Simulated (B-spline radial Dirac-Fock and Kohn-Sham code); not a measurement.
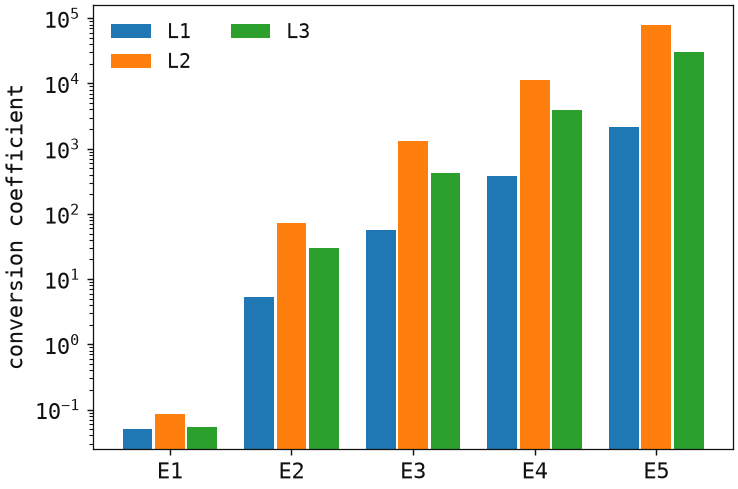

Internal conversion coefficients by shell for electric multipoles at a transition energy of 96.6 keV (K and L shells). System: tennessine (Z = 117). The calculation used a Dirac–Hartree–Slater potential of the neutral atom, no hole, surface-current nucleus (a radial B-spline solver).

Question: What are the L1 : L2 : L3 ratios for E5?

Answer: 0.0692 : 2.55 : 1.

Question: How does the sum of the shells shown change with multipole order?

Answer: From 0.189 for E1 to 111000 for E5.
